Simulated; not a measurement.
# Li on Cu(111): change of the work function, part 2 of 4

Wanted: Δφ(θ) for Li/Cu(111), starting from the fcc site.

Plane-wave DFT, PBE, built-in PAW.

So far, work function, upper face (eV): step 2 (the clean slab) 4.79.

## 3. The covered slab, k-mesh 4×4×1, coverage 0.111 ML

System of this step: Li/Cu(111). The cell holds 37 atoms: 36 Cu and 1 Li. Cell: a = 7.658 Å, b = 7.658 Å, c = 26.489 Å, α = 90.0°, β = 90.0°, γ = 60.0°. Vacuum lies along c.

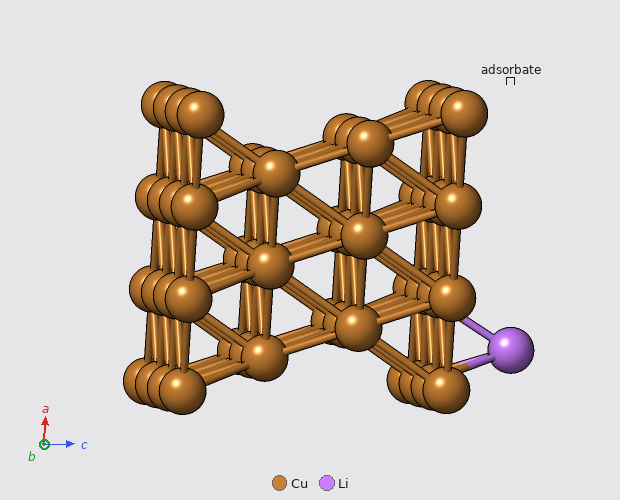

The cell of this step (copper orange, lithium purple). Some periodic images of atoms are drawn too.

The clean slab as it ended is repeated in the plane and the adsorbate is set on one face; the cell's size fixes the coverage, and the k-mesh shrinks with it to keep the sampling density about even. Adsorbate and upper layers relax, since the dipole depends on the height.

input.yaml

```yaml
crystal:
  lattice:
    - [7.6579664403, 1.0e-10, 0.0]
    - [3.8289832201, 6.6319934787, 0.0]
    - [0.0, 0.0, 26.4886970061]
  atoms:
    - { symbol: Cu, position: [0.0, 0.0, 0.3397675619] }
    - { symbol: Cu, position: [0.1111111111, 0.1111111111, 0.4184514803] }
    - { symbol: Cu, position: [0.2222222222, 0.2222222222, 0.4971353986] }
    - { symbol: Cu, position: [0.0, 0.0, 0.5758193169] }
    - { symbol: Cu, position: [0.0, 0.3333333333, 0.3397675619] }
    - { symbol: Cu, position: [0.1111111111, 0.4444444444, 0.4184514803] }
    - { symbol: Cu, position: [0.2222222222, 0.5555555556, 0.4971353986] }
    - { symbol: Cu, position: [0.0, 0.3333333333, 0.5758193169] }
    - { symbol: Cu, position: [0.0, 0.6666666667, 0.3397675619] }
    - { symbol: Cu, position: [0.1111111111, 0.7777777778, 0.4184514803] }
    - { symbol: Cu, position: [0.2222222222, 0.8888888889, 0.4971353986] }
    - { symbol: Cu, position: [0.0, 0.6666666667, 0.5758193169] }
    - { symbol: Cu, position: [0.3333333333, 0.0, 0.3397675619] }
    - { symbol: Cu, position: [0.4444444444, 0.1111111111, 0.4184514803] }
    - { symbol: Cu, position: [0.5555555556, 0.2222222222, 0.4971353986] }
    - { symbol: Cu, position: [0.3333333333, 0.0, 0.5758193169] }
    - { symbol: Cu, position: [0.3333333333, 0.3333333333, 0.3397675619] }
    - { symbol: Cu, position: [0.4444444444, 0.4444444444, 0.4184514803] }
    - { symbol: Cu, position: [0.5555555556, 0.5555555556, 0.4971353986] }
    - { symbol: Cu, position: [0.3333333333, 0.3333333333, 0.5758193169] }
    - { symbol: Cu, position: [0.3333333333, 0.6666666667, 0.3397675619] }
    - { symbol: Cu, position: [0.4444444444, 0.7777777778, 0.4184514803] }
    - { symbol: Cu, position: [0.5555555556, 0.8888888889, 0.4971353986] }
    - { symbol: Cu, position: [0.3333333333, 0.6666666667, 0.5758193169] }
    - { symbol: Cu, position: [0.6666666667, 0.0, 0.3397675619] }
    - { symbol: Cu, position: [0.7777777778, 0.1111111111, 0.4184514803] }
    - { symbol: Cu, position: [0.8888888889, 0.2222222222, 0.4971353986] }
    - { symbol: Cu, position: [0.6666666667, 0.0, 0.5758193169] }
    - { symbol: Cu, position: [0.6666666667, 0.3333333333, 0.3397675619] }
    - { symbol: Cu, position: [0.7777777778, 0.4444444444, 0.4184514803] }
    - { symbol: Cu, position: [0.8888888889, 0.5555555556, 0.4971353986] }
    - { symbol: Cu, position: [0.6666666667, 0.3333333333, 0.5758193169] }
    - { symbol: Cu, position: [0.6666666667, 0.6666666667, 0.3397675619] }
    - { symbol: Cu, position: [0.7777777778, 0.7777777778, 0.4184514803] }
    - { symbol: Cu, position: [0.8888888889, 0.8888888889, 0.4971353986] }
    - { symbol: Cu, position: [0.6666666667, 0.6666666667, 0.5758193169] }
    - { symbol: Li, position: [0.1111111111, 0.1111111111, 0.6602324381] }
kpoints:
  mp_grid: { grid: [4, 4, 1] }
hamiltonian:
  xc: pbe
scf:
  occupations: { method: fermi_dirac, width: 0.1 }
  convergence: { dr2_threshold: 1.0e-08 }
efield:
  axis: 3
  dipole_correction: true
  ramp_position: 0.97
  ramp_width: 0.06
relax:
  f_tol: 0.02
  max_steps: 60
  constraints:
    - { sites: [0, 1, 4, 5, 8, 9, 12, 13, 16, 17, 20, 21, 24, 25, 28, 29, 32, 33] }
output:
  write_potential: true
  write_density: true
  volumetric_format: npy
```

Started as:

```sh
$ dft run input.yaml --threads 4 --pin off --max-ram 16384MiB --backend cpu --events-out ev --progress --plain --runs-dir out
```

Numbers of over 12 decimals in the logs are rounded to 6 here.

The log of the run:

```text
[...]
Crystal: 37 atoms, lattice volume = 1345.297 Å³
Basis set: ecut = 420 eV, 26219 PW (Γ), exchange–correlation on 108×108×360 points (8 copies of the dense FFT grid, shifted against one another)
Bands: 413, of which v1, the nominal top of the filled ones, is band 344 counted from 1 (343 counted from 0)
Symmetry: 6 space group operations
[...]
k-points: 4 of 16 (time reversal used)
[...]
SCF iter   1: F=—  HF=-238703.345123 eV  |F-HF|=—  |Δ(HF+E_count)|=         —  Δρ=2.41e-3  dr2=1.02e0  ethr=1.77e-3  p=0.590 e·Å  D=7.94e-2 V/Å  ΔV_dip=-2.10 eV  dr2_dipole=3.59e-1  V_vac-E_F(+/−)=2.65/4.75 eV  ⟨swp⟩=6.5  Hψ=6633  notcnv=0  defer=157
[...]
SCF iter  12: F=-238703.345719 eV  HF=-238703.345719 eV  |F-HF|=9.58e-8  |Δ(HF+E_count)|=   6.37e-9  Δρ=5.96e-7  dr2=4.35e-9  ethr=1.46e-12  p=0.579 e·Å  D=7.79e-2 V/Å  ΔV_dip=-2.06 eV  dr2_dipole=6.31e-10  V_vac-E_F(+/−)=2.70/4.76 eV  ⟨swp⟩=7.2  Hψ=11193  notcnv=0
SCF 1 converged in 12 iterations: F = -238703.345719 eV  dr2 = 4.35e-9
[...]
relax step   1: F+E_penalty+E_count = -238703.34571883 eV  Δ(F+E_penalty+E_count) = +0.000e0 eV  max|allowed force component| = 4.320e-1 eV/Å  Δτ_max = 0.0000 Å  (12 SCF iters, accepted)
[...]
iter 1 solved again at ethr=8.89e-6 eV; its pass at ethr=3.10e-3 eV (dr2=6.11e-2 eV) is discarded
[...]
SCF iter  12: F=-238703.384356 eV  HF=-238703.384356 eV  |F-HF|=4.34e-9  |Δ(HF+E_count)|=   1.29e-8  Δρ=3.51e-7  dr2=1.81e-9  ethr=1.46e-12  p=0.499 e·Å  D=6.72e-2 V/Å  ΔV_dip=-1.78 eV  dr2_dipole=1.75e-10  V_vac-E_F(+/−)=2.97/4.75 eV  ⟨swp⟩=8.2  Hψ=10012  notcnv=0
SCF 2 converged in 12 iterations: F = -238703.384356 eV  dr2 = 1.81e-9
[...]
relax step   2: F+E_penalty+E_count = -238703.38435596 eV  Δ(F+E_penalty+E_count) = -3.864e-2 eV  max|allowed force component| = 1.015e-1 eV/Å  Δτ_max = 0.1950 Å  (12 SCF iters, accepted)
SCF iter   1: F=—  HF=-238703.389907 eV  |F-HF|=—  |Δ(HF+E_count)|=         —  Δρ=4.85e-4  dr2=2.67e-3  ethr=1.96e-6  p=0.499 e·Å  D=6.72e-2 V/Å  ΔV_dip=-1.78 eV  dr2_dipole=4.34e-4  V_vac-E_F(+/−)=2.97/4.75 eV  ⟨swp⟩=4.5  Hψ=4007  notcnv=0  defer=185
[...]
SCF iter   9: F=-238703.388968 eV  HF=-238703.388968 eV  |F-HF|=2.79e-8  |Δ(HF+E_count)|=   8.24e-9  Δρ=8.29e-7  dr2=7.25e-9  ethr=1.46e-12  p=0.507 e·Å  D=6.81e-2 V/Å  ΔV_dip=-1.80 eV  dr2_dipole=6.34e-12  V_vac-E_F(+/−)=2.95/4.75 eV  ⟨swp⟩=7.2  Hψ=11329  notcnv=0
SCF 3 converged in 9 iterations: F = -238703.388968 eV  dr2 = 7.25e-9
relax step   3: F+E_penalty+E_count = -238703.38896755 eV  Δ(F+E_penalty+E_count) = -4.612e-3 eV  max|allowed force component| = 3.998e-2 eV/Å  Δτ_max = 0.0139 Å  (9 SCF iters, accepted)
SCF iter   1: F=—  HF=-238703.393802 eV  |F-HF|=—  |Δ(HF+E_count)|=         —  Δρ=8.33e-4  dr2=4.74e-3  ethr=8.54e-6  p=0.507 e·Å  D=6.81e-2 V/Å  ΔV_dip=-1.80 eV  dr2_dipole=3.39e-5  V_vac-E_F(+/−)=2.95/4.75 eV  ⟨swp⟩=4.0  Hψ=3015  notcnv=0  defer=185
[...]
SCF iter  10: F=-238703.391356 eV  HF=-238703.391356 eV  |F-HF|=3.04e-8  |Δ(HF+E_count)|=   3.10e-8  Δρ=3.80e-7  dr2=1.16e-9  ethr=1.46e-12  p=0.506 e·Å  D=6.80e-2 V/Å  ΔV_dip=-1.80 eV  dr2_dipole=2.33e-13  V_vac-E_F(+/−)=2.95/4.75 eV  ⟨swp⟩=8.5  Hψ=10523  notcnv=0
SCF 4 converged in 10 iterations: F = -238703.391356 eV  dr2 = 1.16e-9
relax step   4: F+E_penalty+E_count = -238703.39135566 eV  Δ(F+E_penalty+E_count) = -2.388e-3 eV  max|allowed force component| = 6.608e-3 eV/Å  Δτ_max = 0.0144 Å  (10 SCF iters, accepted)
NSCF: frozen V_eff on 4 k-points
[...]
SCF converged after 10 iterations
Free energy (F): -238703.391356 eV
[...]
Internal energy: -238703.021093 eV  (E = F + TS)
E sigma→0 (E₀):  -238703.206224 eV
Entropy (-TS):   -0.370263 eV (-10.007 meV/atom)
Fermi energy:    2.785518 eV
Dipole field:    D = 0.068035 V/Å  (p = 0.505812 e·Å, saw-weighted, corrected)
Work function:   Φ+ = 2.9501 eV   Φ− = 4.7523 eV
[...]
--- Forces (eV/Å), atoms counted from 1 ---
  atom   1  Cu     0.00191495     0.00110560     0.01835467
  atom   2  Cu    -0.00000000     0.00000000    -0.05538135
  atom   3  Cu     0.00121026     0.00069874    -0.00124072
  atom   4  Cu    -0.00572270    -0.00330400    -0.00205390
  atom   5  Cu     0.00000000    -0.00221119     0.01835467
  atom   6  Cu     0.01450728     0.02340566    -0.01612659
  atom   7  Cu     0.00049324    -0.00028477     0.00244896
  atom   8  Cu    -0.00000000     0.00660800    -0.00205390
  atom   9  Cu    -0.00196866     0.00113661     0.01204849
  atom  10  Cu    -0.01301626    -0.02426650    -0.01612659
  atom  11  Cu     0.00000000    -0.00139749    -0.00124072
  atom  12  Cu    -0.00050547     0.00029183     0.00004414
  atom  13  Cu    -0.00191495     0.00110560     0.01835467
  atom  14  Cu     0.02752353     0.00086084    -0.01612659
  atom  15  Cu    -0.00000000     0.00056955     0.00244896
  atom  16  Cu     0.00572270    -0.00330400    -0.00205390
  atom  17  Cu    -0.00147704    -0.00085277     0.02267535
  atom  18  Cu    -0.00000000     0.00000000     0.03516819
  atom  19  Cu    -0.00049324    -0.00028477     0.00244896
  atom  20  Cu    -0.00120073    -0.00069324     0.00079774
  atom  21  Cu    -0.00000000     0.00170553     0.02267535
  atom  22  Cu     0.01301626    -0.02426650    -0.01612659
  atom  23  Cu     0.00060378    -0.00034859    -0.00033515
  atom  24  Cu    -0.00000000     0.00138648     0.00079774
  atom  25  Cu     0.00000000    -0.00227321     0.01204849
  atom  26  Cu    -0.02752353     0.00086084    -0.01612659
  atom  27  Cu    -0.00121026     0.00069874    -0.00124072
  atom  28  Cu     0.00000000    -0.00058367     0.00004414
  atom  29  Cu     0.00147704    -0.00085277     0.02267535
  atom  30  Cu    -0.01450728     0.02340566    -0.01612659
  atom  31  Cu    -0.00000000     0.00069719    -0.00033515
  atom  32  Cu     0.00120073    -0.00069324     0.00079774
  atom  33  Cu     0.00196866     0.00113661     0.01204849
  atom  34  Cu    -0.00000000    -0.00000000    -0.03700313
  atom  35  Cu    -0.00060378    -0.00034859    -0.00033515
  atom  36  Cu     0.00050547     0.00029183     0.00004414
  atom  37  Li     0.00000000     0.00000000    -0.00425709
  max |Σ_I F_I| component: 1.42e-5 eV/Å
--- Band table (eV) ---
  k-point 0: bands = [... 340 lower, 1.2617, 2.1752, 2.2410, 2.2410, 2.3380, 2.3380, 2.3482, 2.3644, ... 65 higher]
  k-point 1: bands = [... 340 lower, 1.8320, 2.0506, 2.0691, 2.0994, 2.8369, 3.0907, 3.0967, 3.3901, ... 65 higher]
  k-point 2: bands = [... 340 lower, 2.6214, 2.6221, 2.6250, 2.6259, 3.1867, 3.1898, 3.1938, 3.2109, ... 65 higher]
  k-point 3: bands = [... 340 lower, 2.5746, 2.6402, 2.9892, 3.0023, 3.0587, 3.1580, 3.2226, 3.2256, ... 65 higher]
--- Relaxed structure (4 steps of the walk, 4 accepted, 0 SCFs on fresh bases) ---
  F+E_penalty+E_count = -238703.39135566 eV   max|allowed force component| = 6.608e-3 eV/Å
  atoms:
    - { symbol: Cu, position: [1.1111113280699718e-11, 1.111111328069972e-11, 0.3397675619] }
    - { symbol: Cu, position: [0.111111, 0.111111, 0.4184514803] }
    - { symbol: Cu, position: [0.222511, 0.222511, 0.496409] }
    - { symbol: Cu, position: [-0.00032896, -0.00032896, 0.574703] }
    - { symbol: Cu, position: [1.1111139786024182e-11, 0.333333, 0.3397675619] }
    - { symbol: Cu, position: [0.111111, 0.444444, 0.4184514803] }
    - { symbol: Cu, position: [0.222469, 0.555432, 0.497496] }
    - { symbol: Cu, position: [-0.00032896, 0.333991, 0.574703] }
    - { symbol: Cu, position: [-2.2222224060897133e-11, 0.666667, 0.3397675619] }
    - { symbol: Cu, position: [0.111111, 0.777778, 0.4184514803] }
    - { symbol: Cu, position: [0.222511, 0.888312, 0.496409] }
    - { symbol: Cu, position: [-0.000138249, 0.666736, 0.576031] }
    - { symbol: Cu, position: [0.333333, 1.1111113280699718e-11, 0.3397675619] }
    - { symbol: Cu, position: [0.444444, 0.111111, 0.4184514803] }
    - { symbol: Cu, position: [0.555432, 0.222469, 0.497496] }
    - { symbol: Cu, position: [0.333991, -0.00032896, 0.574703] }
    - { symbol: Cu, position: [0.333333, 0.333333, 0.3397675619] }
    - { symbol: Cu, position: [0.444444, 0.444444, 0.4184514803] }
    - { symbol: Cu, position: [0.555432, 0.555432, 0.497496] }
    - { symbol: Cu, position: [0.332630, 0.332630, 0.576628] }
    - { symbol: Cu, position: [0.333333, 0.666667, 0.3397675619] }
    - { symbol: Cu, position: [0.444444, 0.777778, 0.4184514803] }
    - { symbol: Cu, position: [0.556062, 0.888636, 0.496845] }
    - { symbol: Cu, position: [0.332630, 0.668074, 0.576628] }
    - { symbol: Cu, position: [0.666667, -2.2222204306928896e-11, 0.3397675619] }
    - { symbol: Cu, position: [0.777778, 0.111111, 0.4184514803] }
    - { symbol: Cu, position: [0.888312, 0.222511, 0.496409] }
    - { symbol: Cu, position: [0.666736, -0.000138249, 0.576031] }
    - { symbol: Cu, position: [0.666667, 0.333333, 0.3397675619] }
    - { symbol: Cu, position: [0.777778, 0.444444, 0.4184514803] }
    - { symbol: Cu, position: [0.888636, 0.556062, 0.496845] }
    - { symbol: Cu, position: [0.668074, 0.332630, 0.576628] }
    - { symbol: Cu, position: [0.666667, 0.666667, 0.3397675619] }
    - { symbol: Cu, position: [0.777778, 0.777778, 0.4184514803] }
    - { symbol: Cu, position: [0.888636, 0.888636, 0.496845] }
    - { symbol: Cu, position: [0.666736, 0.666736, 0.576031] }
    - { symbol: Li, position: [0.111111, 0.111111, 0.653179] }
```

Elapsed: 9.1 min, on 4 threads of Arm Neoverse V2, shared host; peak memory 9.6 GiB; 27 min of CPU time.

Relaxation path:

| step | energy less that of the first step (eV) | largest force component (eV/Å) |
| --- | --- | --- |
| 1 | 0.0000 | 0.4320 |
| 2 | -0.0386 | 0.1015 |
| 3 | -0.0432 | 0.0400 |
| 4 | -0.0456 | 0.0066 |

Forces are held to the 6 operations that the run works with; a distortion that breaks them can't arise in this run.

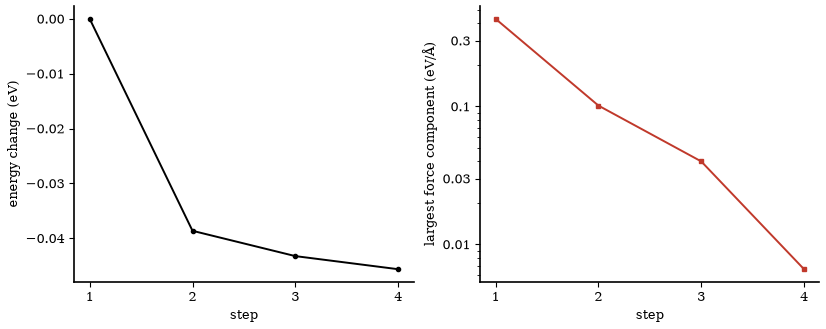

Energy and largest force along the relaxation.

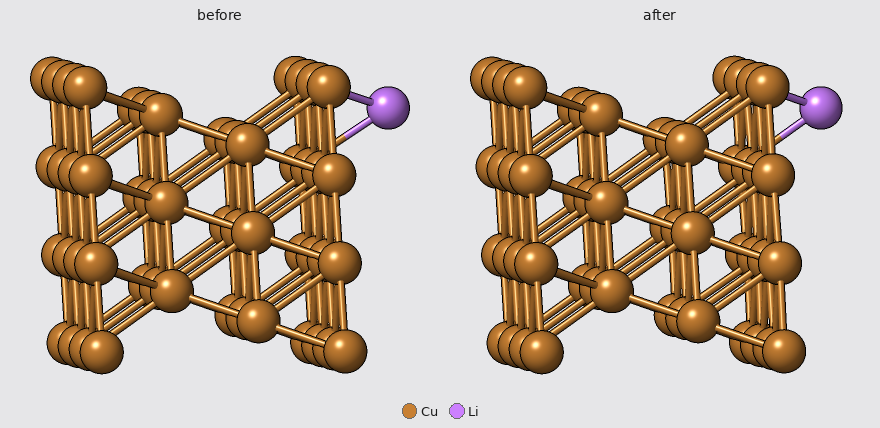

Before and after, at one scale.

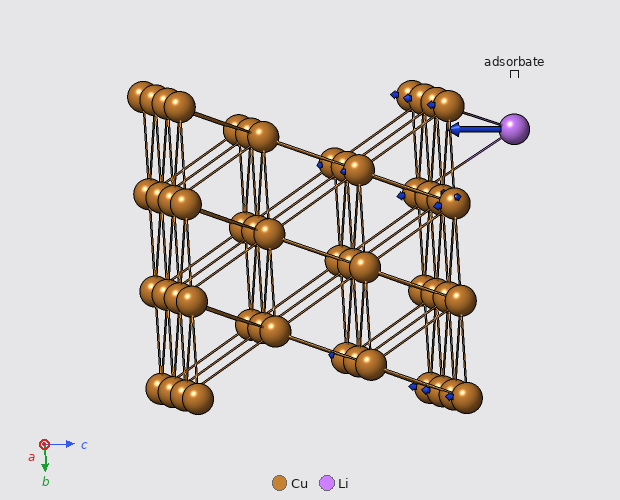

Displacements in the relaxation, exaggerated; the longest in the cell stands for 0.19 Å. Some periodic images of atoms are drawn too.

The atoms that moved most (Å):

```
atom      dx      dy      dz  length
Li37   0.000   0.000  -0.187   0.187
 Cu4  -0.004  -0.002  -0.030   0.030
 Cu8   0.000   0.004  -0.030   0.030
Cu16   0.004  -0.002  -0.030   0.030
Cu20  -0.008  -0.005   0.021   0.023
Cu32   0.008  -0.005   0.021   0.023
Cu24   0.000   0.009   0.021   0.023
Cu27  -0.003   0.002  -0.019   0.020
```

The relaxed structure:

```xyz
37
Lattice="7.6580 0.0000 0.0000 3.8290 6.6320 0.0000 0.0000 0.0000 26.4887" Properties=species:S:1:pos:R:3
Cu    0.0000    0.0000    9.0000
Cu    1.2763    0.7369   11.0842
Cu    2.5560    1.4757   13.1492
Cu   -0.0038   -0.0022   15.2231
Cu    1.2763    2.2107    9.0000
Cu    2.5527    2.9476   11.0842
Cu    3.8304    3.6836   13.1780
Cu    1.2763    2.2150   15.2231
Cu    2.5527    4.4213    9.0000
Cu    3.8290    5.1582   11.0842
Cu    5.1053    5.8913   13.1492
Cu    2.5519    4.4218   15.2583
Cu    2.5527    0.0000    9.0000
Cu    3.8290    0.7369   11.0842
Cu    5.1053    1.4754   13.1780
Cu    2.5564   -0.0022   15.2231
Cu    3.8290    2.2107    9.0000
Cu    5.1053    2.9476   11.0842
Cu    6.3802    3.6836   13.1780
Cu    3.8209    2.2060   15.2741
Cu    5.1053    4.4213    9.0000
Cu    6.3816    5.1582   11.0842
Cu    7.6609    5.8934   13.1608
Cu    5.1053    4.4307   15.2741
Cu    5.1053    0.0000    9.0000
Cu    6.3816    0.7369   11.0842
Cu    7.6547    1.4757   13.1492
Cu    5.1053   -0.0009   15.2583
Cu    6.3816    2.2107    9.0000
Cu    7.6580    2.9476   11.0842
Cu    8.9343    3.6878   13.1608
Cu    6.3897    2.2060   15.2741
Cu    7.6580    4.4213    9.0000
Cu    8.9343    5.1582   11.0842
Cu   10.2077    5.8934   13.1608
Cu    7.6588    4.4218   15.2583
Li    1.2763    0.7369   17.3019
```

This step gave:

```
energy at zero smearing        : -238703.2062 eV
work function, upper face      : 2.950 eV
work function, lower face      : 4.752 eV
dipole along the normal        : 0.5058 e·Å
step between the vacuum levels : -1.802 eV
```

Running mean over 2.084 Å of the planar mean; the ramp of the sawtooth is left out. Electron's electrostatic potential energy less the Fermi level against z:

| z (Å) | electron's electrostatic potential energy less the Fermi level (eV) |
| --- | --- |
| 4 | 4.75 |
| 6 | 4.70 |
| 8 | -2.79 |
| 10 | -8.81 |
| 12 | -8.88 |
| 14 | -8.77 |
| 16 | -5.57 |
| 18 | 2.71 |
| 20 | 2.94 |
| 22 | 2.95 |

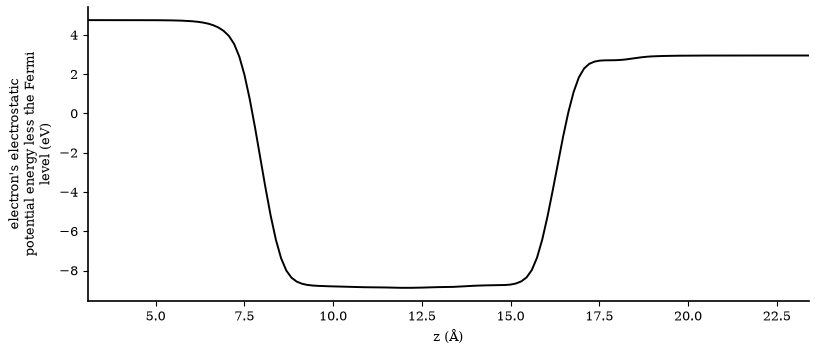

Electron's electrostatic potential energy less the Fermi level against z.

The relaxation took 4 steps and lowered the energy by 0.046 eV; the largest force on the free atoms ends at 0.0066 eV/Å.

The covered face has 2.95 eV, -1.84 eV against the clean one; the bare back face has moved by -0.03 eV, a measure of how thin the slab is.

[end of part 2 of 4]

[Logs are printed without paths, hosts, clocks, repeated set-up lines and the standing remarks that a program may print on its own settings, such as how far it seeks lower states.]

[Hosts, paths, dates, database ids (printed as entryN), source tags and the programs' standing remarks are cut or masked in the printed files.]

[Maps of the electrostatic potential energy from the program leave out the sawtooth potential of an applied field or a dipole correction, so their vacuum need not be flat; planar profiles and work functions include it.]
